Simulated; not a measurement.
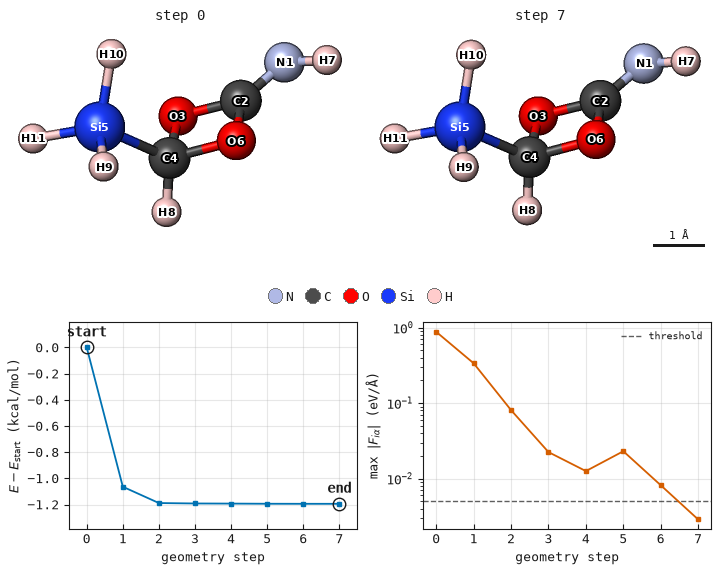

First and last geometry of a relaxation of C2H5NO2Si, with the history of the run. The picture is a ball-and-stick view, seen at a tilt.

The start comes from PBE-D4/def2-SVP.

Computed with RKS PBE0-D4/def2-TZVP.

The input:
```yaml
crystal:
  periodic: [false, false, false]
  atoms:
    - {symbol: N, position_ang: [2.029780, -1.928122, -0.039860]}
    - {symbol: C, position_ang: [0.967076, -1.274235, 0.086672]}
    - {symbol: O, position_ang: [-0.047853, -1.094440, -0.827901]}
    - {symbol: C, position_ang: [-0.697951, -0.271895, 0.168546]}
    - {symbol: Si, position_ang: [-0.856178, 1.576163, -0.355167]}
    - {symbol: O, position_ang: [0.391517, -0.509698, 1.094686]}
    - {symbol: H, position_ang: [2.612536, -1.893070, 0.805397]}
    - {symbol: H, position_ang: [-1.642034, -0.743256, 0.527984]}
    - {symbol: H, position_ang: [-1.314503, 2.368577, 0.835563]}
    - {symbol: H, position_ang: [0.493909, 2.035034, -0.818083]}
    - {symbol: H, position_ang: [-1.871000, 1.678043, -1.457436]}
basis:
  gaussian: {orbitals: def2-TZVP}
hamiltonian: {xc: pbe0, dispersion: d4}
relax: {f_tol: 0.005, max_steps: 150}
```

Run as
```bash
dft run in.yaml --threads 4 --pin off --events-out ev --progress --plain --max-ram 10444MiB
```

### Read the history and describe the run.

It converged. H8 moves most after the best rigid fit: 0.042 Å. By element the largest moves are H 0.042 Å, N 0.027 Å, O 0.024 Å, C 0.022 Å, Si 0.005 Å. Some distances before and after: C2–O6 1.390 → 1.371 Å, C4–H8 1.115 → 1.096 Å, Si5–H10 1.499 → 1.481 Å, C4–Si5 1.927 → 1.909 Å. Over 7 geometry steps the energy falls by 1.19 kcal/mol. The largest force component goes from 0.88 to 0.0029 eV/Å. Cost: 37 s on 4 threads of Arm Neoverse V1, with other jobs on the host.

```tsv
step	E − E(0), kcal/mol	largest force component, eV/Å
0	0.00	0.8807
1	-1.06	0.3376
2	-1.19	0.0808
3	-1.19	0.0225
4	-1.19	0.0126
5	-1.19	0.0231
6	-1.19	0.0082
7	-1.19	0.0029
```
